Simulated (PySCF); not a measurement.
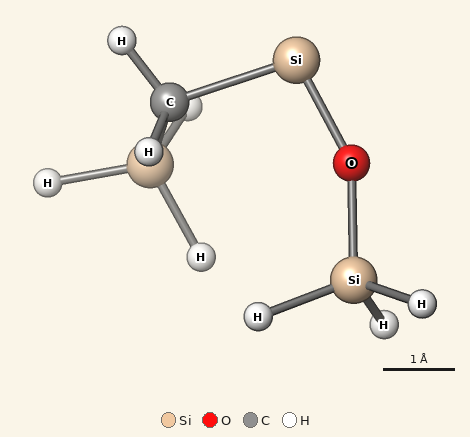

The input geometry (ball-and-stick view, seen at a tilt). Bond lengths as drawn: C–H 1.10 to 1.11 Å, C–Si 1.88 to 1.91 Å, H–Si 1.49 to 1.50 Å and O–Si 1.67 Å.

**CH₈OSi₃: core-level calculation**

CH₈OSi₃, SMILES [SiH3]C[Si]O[SiH3], computed with delta-SCF UKS SCAN, pcX-2 on the ionised atom, pcseg-1 elsewhere, spin-free X2C (PySCF 2.14.0).

Figures and captions count atoms from 1; the log counts them from 0 in places.

## The program's output
```
ground state, core basis on atom 0 (Si), 164 functions
  cycle   1  E = -988.21671284  |g| = 8.39e-01
  cycle   2  E = -987.48583668  |g| = 1.97e+00
  cycle   3  E = -988.34022539  |g| = 3.03e-01
  cycle   4  E = -988.36099998  |g| = 1.19e-01
  cycle   5  E = -988.36490006  |g| = 2.49e-02
  cycle   6  E = -988.36508748  |g| = 4.69e-03
  cycle   7  E = -988.36509435  |g| = 1.42e-03
  cycle   8  E = -988.36509674  |g| = 3.94e-04
  E(ground) = -988.42345200 Eh
hole in Si 2p of atom 0
  cycle   1  E = -984.07229170  |g| = 1.22e+00
  cycle   2  E = -982.79957572  |g| = 1.54e+00
[... 9 cycles left out ...]
  E(ion) = -984.46674099 Eh   <S^2> = 0.7577   hole on atom = 1.003   binding energy = 107.668 eV
  2p3/2 = 107.324 eV   2p1/2 = 107.970 eV
ground state, core basis on atom 1 (O), 153 functions
[... 6 cycles left out ...]
  E(ground) = -988.39660820 Eh
hole in O 1s of atom 1
[... 9 cycles left out ...]
  E(ion) = -968.63347002 Eh   <S^2> = 0.7633   hole on atom = 1.000   binding energy = 537.782 eV
ground state, core basis on atom 2 (Si), 164 functions
[... 7 cycles left out ...]
  E(ground) = -988.42191989 Eh
hole in Si 2p of atom 2
[... 10 cycles left out ...]
  E(ion) = -984.46244513 Eh   <S^2> = 0.7528   hole on atom = 1.003   binding energy = 107.743 eV
  2p3/2 = 107.493 eV   2p1/2 = 108.118 eV
ground state, core basis on atom 3 (C), 153 functions
[... 6 cycles left out ...]
  E(ground) = -988.36458655 Eh
hole in C 1s of atom 3
[... 10 cycles left out ...]
  E(ion) = -977.71996156 Eh   <S^2> = 0.7697   hole on atom = 1.000   binding energy = 289.655 eV
ground state, core basis on atom 4 (Si), 164 functions
[... 6 cycles left out ...]
  E(ground) = -988.41589136 Eh
hole in Si 2p of atom 4
  cycle   1  E = -984.08850122  |g| = 1.23e+00
  cycle   2  E = -983.55130122  |g| = 1.30e+00
  cycle   3  E = -984.30875768  |g| = 3.71e-01
  cycle   4  E = -984.41075588  |g| = 1.23e-01
  cycle   5  E = -984.41149477  |g| = 1.21e-01
  cycle   6  E = -984.41740475  |g| = 2.20e-02
  cycle   7  E = -984.41765669  |g| = 5.64e-03
  cycle   8  E = -984.41767363  |g| = 3.08e-03
  cycle   9  E = -984.41768003  |g| = 5.11e-04
  cycle  10  E = -984.41768076  |g| = 2.76e-04
  E(ion) = -984.48673275 Eh   <S^2> = 0.7527   hole on atom = 1.003   binding energy = 106.918 eV
  2p3/2 = 106.715 eV   2p1/2 = 107.338 eV
```

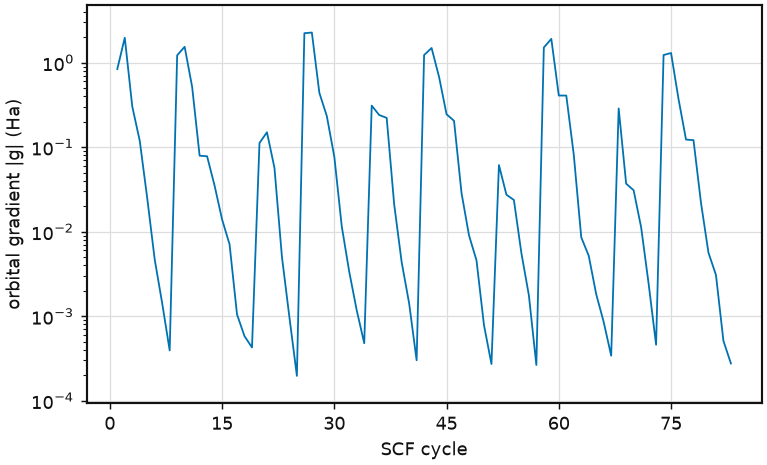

Convergence of the self-consistent field: orbital gradient |g| against the SCF cycle. All cycles printed in the log are drawn one after another.

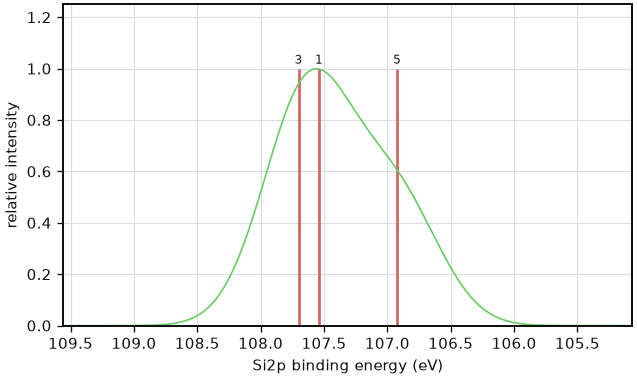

Si2p binding energies by ΔSCF of the atoms computed, labelled by atom number, with a Gaussian envelope of 0.8 eV full width. They run from 106.92 eV (atom 5) to 107.70 eV (atom 3).

The run was set up as follows.

## Input file
```
{"job": {"kind": "xps", "holes": 5}, "charge": 0, "multiplicity": 1}
Si    -1.039210     1.638442    -0.640896
O      0.006547     1.666152     0.660239
Si     0.862458     0.945253     1.894644
C     -1.319551    -0.242298    -0.832519
Si     0.178817    -1.180392    -1.484227
H      0.297328    -0.401561     2.215192
H      0.769781     1.813426     3.102615
H      2.288809     0.801822     1.486629
H     -1.584715    -0.688048     0.145269
H     -2.161261    -0.409426    -1.527466
H      1.272329    -1.173037    -0.463474
H     -0.154817    -2.600781    -1.809846
H      0.705369    -0.527014    -2.723680
```

The first line tells a small driver script what to run in PySCF; the rest is the geometry in Å.

Launch command:
```bash
OMP_NUM_THREADS=1 python <driver script> task.json out
```

## Key numbers

| quantity | value |
| --- | --- |
| outcome | converged |
| hardware | 1 CPU thread, shared host |
| wall time | 53 s |
| peak memory | 0.47 GiB |

Hardware used: one thread of Arm Neoverse V1. The machine was shared with other jobs.
